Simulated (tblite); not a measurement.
# CH5NSSi (SMILES [H]/N=C(/[SiH3])S) at IPEA1-xTB

Aim: the vertical singlet–triplet gap of CH5NSSi at IPEA1-xTB, from 2 runs. 

The calculation is run with tblite 0.8.0.

31 further runs of the same task are left out: 31 set aside as unsound or not needed.

## Step 1: Starting point

CH5NSSi: 9 atoms, total charge 0, spin state singlet. As SMILES, `[H]/N=C(/[SiH3])S`. The coordinates come from a GFN2-xTB relaxation. This is one conformer, not always the lowest.

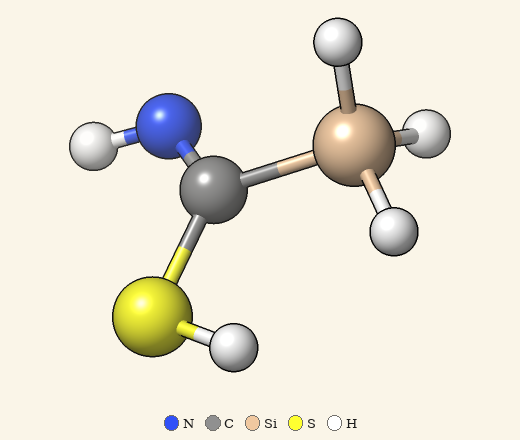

The structure, seen from a chosen angle (nitrogen blue, carbon grey, silicon light orange, sulfur yellow, hydrogen white).

## Step 2: Energy and forces at IPEA1-xTB

geom.xyz

```xyz
9

N     -0.137830     0.853130    -1.563510
C     -0.410140     0.272790    -0.492760
Si     1.081450    -0.311190     0.545650
S     -2.091870    -0.013510     0.078350
H     -0.899020     1.185300    -2.148760
H      1.829940     0.881200     0.926050
H      1.847720    -1.230980    -0.286310
H      0.553540    -0.995290     1.734460
H     -1.773790    -0.641440     1.206840
```

script.py

```python
import json
import numpy as np
from ase.io import read
from tblite.ase import TBLite
from ase.units import Debye

mol = read("geom.xyz")
start = mol.get_positions()

mol.calc = TBLite(
    method="IPEA1-xTB",
    multiplicity=1,
    accuracy=0.1,
    spin_polarization=1.0,
)
print(f"E: {mol.get_potential_energy():.6f} eV")
print(f"Dipole: {np.linalg.norm(mol.get_dipole_moment()) / Debye:.4f} D")
print("Charges:", np.round(mol.get_charges(), 4))
print("Forces (eV/angstrom):")
for a, F in zip(mol, mol.get_forces()):
    print(f"{a.symbol:<2} {F[0]:11.6f} {F[1]:11.6f} {F[2]:11.6f}")
json.dump(dict(energy=mol.get_potential_energy(), forces=mol.get_forces().tolist(), dipole=mol.get_dipole_moment().tolist(), charges=mol.get_charges().tolist(),
               symbols=mol.get_chemical_symbols(), start=start.tolist(), final=mol.positions.tolist()), open("results.json", "w"))
```

The run is started by

```bash
$ python script.py
```

What it wrote:

```text
------------------------------------------------------------
  cycle        total energy    energy error   density error
------------------------------------------------------------
      1     -14.38031474669  -1.4543476E+01   3.2349807E-01
      2     -14.40729553168  -2.6980785E-02   2.2996820E-01
      3     -14.52061557062  -1.1332004E-01   1.5213659E-01
      4     -14.64441184192  -1.2379627E-01   3.3192429E-02
      5     -14.64889045604  -4.4786141E-03   5.9161654E-03
      6     -14.64914649113  -2.5603510E-04   1.8225490E-03
      7     -14.64916068782  -1.4196682E-05   4.7797494E-04
      8     -14.64916165870  -9.7088584E-07   9.5822761E-05
      9     -14.64916168506  -2.6355185E-08   5.6673022E-05
     10     -14.64916170708  -2.2021366E-08   7.9148239E-06
     11     -14.64916170700   7.6855855E-11   4.4736736E-06
     12     -14.64916170717  -1.7122481E-10   2.9261199E-07
------------------------------------------------------------

 total:                                   0.027 sec
E: -398.623994 eV
Dipole: 1.7193 D
Charges: [-0.2841  0.0832  0.1719 -0.1586  0.1901 -0.0421 -0.0422 -0.045   0.1269]
Forces (eV/angstrom):
N     0.234847    0.206062   -0.379230
C     0.350401   -0.981899    1.772763
Si   -0.321971    0.132853   -0.228768
S     0.180474   -0.020644    0.036356
H    -0.210099    0.215780   -0.388987
H    -0.263954   -0.627193   -0.225489
H    -0.269243    0.505615    0.420048
H     0.343704    0.337765   -0.590825
H    -0.044158    0.231660   -0.415868
```

Wall time 1.5 s (1 thread of Intel Xeon at 2.50GHz (Skylake/Cascade Lake), shared host); peak memory 0.091 GiB.

## Step 3: The triplet at the same level

run.py

```python
import json
import numpy as np
from ase import Atoms
from tblite.ase import TBLite
from ase.units import kcal, mol as mol_
from ase.units import Debye

atoms = Atoms(
    symbols=["N", "C", "Si", "S", "H", "H", "H", "H", "H"],
    positions=[
        [-0.137830, 0.853130, -1.563510],
        [-0.410140, 0.272790, -0.492760],
        [1.081450, -0.311190, 0.545650],
        [-2.091870, -0.013510, 0.078350],
        [-0.899020, 1.185300, -2.148760],
        [1.829940, 0.881200, 0.926050],
        [1.847720, -1.230980, -0.286310],
        [0.553540, -0.995290, 1.734460],
        [-1.773790, -0.641440, 1.206840],
    ],
)
start = atoms.get_positions()

atoms.calc = TBLite(
    method="IPEA1-xTB",
    multiplicity=3,
    accuracy=0.1,
    spin_polarization=1.0,
    verbosity=0,
)
print(f"E: {atoms.get_potential_energy() / (kcal / mol_):.6f} kcal/mol")
print(f"Dipole: {np.linalg.norm(atoms.get_dipole_moment()) / Debye:.4f} D")
print("Charges:", np.round(atoms.get_charges(), 4))
print("Forces (eV/angstrom):")
for a, F in zip(atoms, atoms.get_forces()):
    print(f"{a.symbol:<2} {F[0]:11.6f} {F[1]:11.6f} {F[2]:11.6f}")
json.dump(dict(energy=atoms.get_potential_energy(), forces=atoms.get_forces().tolist(), dipole=atoms.get_dipole_moment().tolist(), charges=atoms.get_charges().tolist(),
               symbols=atoms.get_chemical_symbols(), start=start.tolist(), final=atoms.positions.tolist()), open("results.json", "w"))
```

The run is started by

```bash
$ python run.py
```

What it wrote:

```text
E: -9102.908198 kcal/mol
Dipole: 1.6948 D
Charges: [-0.285   0.0433  0.1366 -0.0913  0.2234 -0.0534 -0.0534 -0.0555  0.1353]
Forces (eV/angstrom):
N    -1.044445    1.764985   -3.178272
C     1.101873   -2.602851    4.695715
Si   -1.269000    0.188704   -0.328482
S     0.276787   -0.247878    0.441222
H     0.962370    0.376503   -0.721037
H    -0.053331   -0.567516   -0.197914
H    -0.077655    0.460185    0.382184
H     0.295909    0.392080   -0.670511
H    -0.192508    0.235787   -0.422904
```

Run time: 0.41 s. Hardware: 1 thread of Intel Xeon at 2.50GHz (Skylake/Cascade Lake), shared host.

## Step 4: Summary of results

At IPEA1-xTB:

```
                                        quantity         value
                           singlet: total energy  -14.64916 Eh
                          singlet: dipole moment        1.72 D
               singlet: largest force on an atom    2.057 eV/Å
                           triplet: total energy  -14.50641 Eh
                          triplet: dipole moment        1.69 D
               triplet: largest force on an atom    5.481 eV/Å
vertical energy of the triplet above the singlet      3.885 eV
```

What this shows: At this shape the triplet lies 3.88 eV (90 kcal/mol) above the singlet. The largest force (singlet) is 2.06 eV/Å: the shape isn't a stationary point for this species at this level. Mulliken charges (triplet) run from -0.29 on N1 to +0.22 on H5.
